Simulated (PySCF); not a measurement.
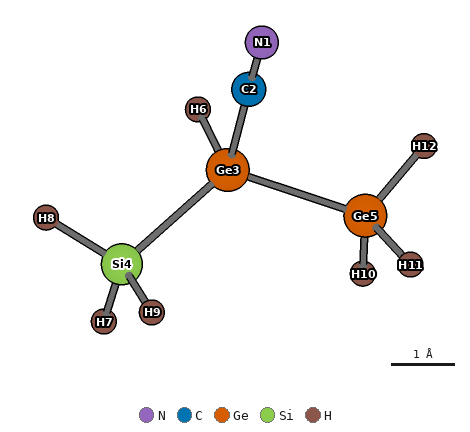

The structure as given in the input (ball-and-stick view, seen at a tilt; atoms are numbered from 1 in the order of the input). Sticks mark near contacts. Bond lengths as drawn: C–Ge 1.92 Å, C–N 1.15 Å, Ge–Ge 2.40 Å, Ge–H 1.50 to 1.53 Å, Ge–Si 2.36 Å and H–Si 1.46 Å.

**NMR shielding calculation of CH₇Ge₂NSi**

- system: CH₇Ge₂NSi
- method: GIAO PW91/aug-pcSseg-1 NMR shielding, non-relativistic, IEF-PCM chloroform (PySCF 2.14.0)

The geometry comes from this level: GFN2-xTB. It belongs to a series of runs on one base structure; here: solvent chloroform; PW91/aug-pcSseg-1. Figures and captions count atoms from 1; the log counts them from 0 in places.

**The input**
```
{"job": {"kind": "nmr", "xc": "PW91", "basis": "aug-pcSseg-1", "solvent": "chloroform", "pop": false}, "charge": 0, "multiplicity": 1}
N      0.052478     3.185694    -0.701803
C      0.055452     2.135573    -0.241668
Ge     0.062312     0.359025     0.488067
Si     2.116247    -0.694638    -0.018729
Ge    -2.060075    -0.555217    -0.167618
H     -0.070465     0.722067     1.963969
H      2.121581    -2.012490     0.618756
H      3.223498     0.108998     0.494775
H      2.239387    -0.852340    -1.468179
H     -2.306807    -1.913361     0.426555
H     -2.188156    -0.758516    -1.649248
H     -3.244254     0.274519     0.229095
```

The first line tells a small driver script what to run in PySCF; the rest is the geometry in Å.

Run on 1 CPU thread, shared host.

Run as:
```bash
OMP_NUM_THREADS=1 python <driver script> task.json out
```

**What the program printed**
```
coarse grid: 48848 points
cycle   1  E = -4540.2217699917  dE = -1.025e+00  |g| = 1.542e+00  |ddm| = 4.564e+00
cycle   2  E = -4539.8783236863  dE =  3.434e-01  |g| = 2.032e+00  |ddm| = 2.765e+00
cycle   3  E = -4540.2293914591  dE = -3.511e-01  |g| = 8.249e-01  |ddm| = 2.236e+00
cycle   4  E = -4540.3765986745  dE = -1.472e-01  |g| = 1.549e-01  |ddm| = 6.440e-01
cycle   5  E = -4540.3801724533  dE = -3.574e-03  |g| = 4.487e-02  |ddm| = 2.499e-01
cycle   6  E = -4540.3807681466  dE = -5.957e-04  |g| = 8.209e-03  |ddm| = 9.560e-02
cycle   7  E = -4540.3807796112  dE = -1.146e-05  |g| = 2.627e-03  |ddm| = 1.189e-02
cycle   8  E = -4540.3807809274  dE = -1.316e-06  |g| = 5.449e-04  |ddm| = 5.183e-03
final grid: 97808 points
cycle   9  E = -4540.3807557303  dE =  4.689e-08  |g| = 1.012e-03  |ddm| = 1.339e-02
cycle  10  E = -4540.3807544141  dE =  1.316e-06  |g| = 2.697e-03  |ddm| = 2.999e-03
cycle  11  E = -4540.3807558789  dE = -1.465e-06  |g| = 5.210e-04  |ddm| = 2.112e-03
cycle  12  E = -4540.3807559310  dE = -5.216e-08  |g| = 4.270e-05  |ddm| = 5.126e-04
cycle  13  E = -4540.3807559314  dE = -3.211e-10  |g| = 6.166e-06  |ddm| = 6.647e-05
```

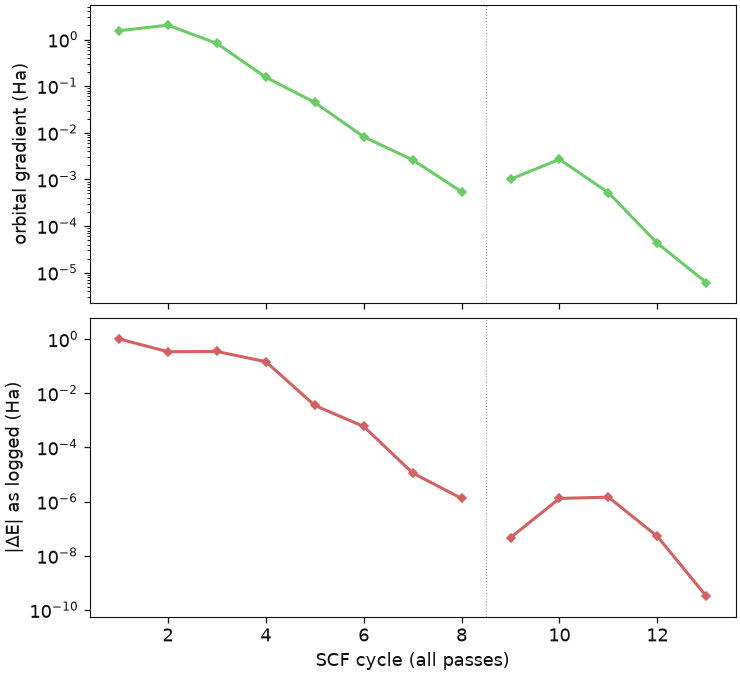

Convergence of the self-consistent field: orbital gradient and size of the energy change against the SCF cycle. The dotted line marks the change from a coarse to the final integration grid. The first 8 cycles use a coarse grid, the final grid takes over at cycle 9, and the field converges after 13 cycles in all.

```
converged SCF energy = -4540.3807559314

GIAO shielding tensors (ppm)
atom      isotropic    diamagn.    paramagn.     s11        s22        s33       span
  0 N      -70.761     326.533    -397.294   -257.620   -252.821    298.157    555.777
  1 C       55.406     267.007    -211.601    -64.261    -60.055    290.534    354.795
  2 Ge    1589.817    2760.059   -1170.242   1520.366   1621.659   1627.427    107.061
  3 Si     429.379     877.637    -448.258    415.715    424.051    448.371     32.656
  4 Ge    1590.947    2754.778   -1163.832   1538.937   1572.627   1661.276    122.338
  5 H       26.891      27.730      -0.838     20.794     21.363     38.518     17.724
  6 H       27.735      26.211       1.524     23.834     25.642     33.730      9.896
  7 H       27.499      25.599       1.900     23.616     25.213     33.669     10.053
  8 H       27.600      25.175       2.424     23.806     25.747     33.246      9.440
  9 H       28.060      27.859       0.201     21.087     22.548     40.546     19.459
 10 H       27.968      27.423       0.545     21.074     22.762     40.069     18.995
 11 H       27.787      27.401       0.387     20.802     22.357     40.203     19.402
```

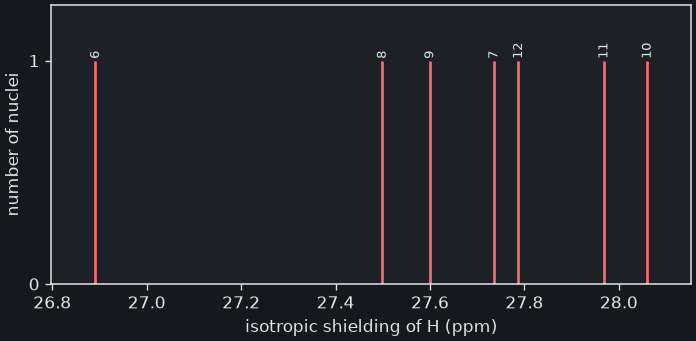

Isotropic shieldings of the hydrogen nuclei in this fixed geometry, labelled by atom number; shielding grows to the right, so chemical shift grows to the left. The least shielded is H6 (26.9 ppm), the most shielded H10 (28.1 ppm).

**Key numbers**

| quantity | value |
| --- | --- |
| outcome | converged |
| total energy | −4540.380756 hartree |
| HOMO | −7.41 eV |
| LUMO | −1.66 eV |
| dipole moment | 5.27 D |
| isotropic shielding, N | −70.8 ppm |
| isotropic shielding, C | 55.4 ppm |
| isotropic shielding, Ge | 1589.8 to 1590.9 ppm |
| isotropic shielding, Si | 429.4 ppm |
| isotropic shielding, H | 26.9 to 28.1 ppm |
| wall time | 27 s |
| peak memory | 1 GiB |

**Notes**

Settings chosen away from the usual ones: solvent chloroform; PW91/aug-pcSseg-1. Spin–orbit coupling is left out, which matters for the heavy atoms.

Hardware used: one thread of Arm Neoverse V1. The machine was shared with other jobs.
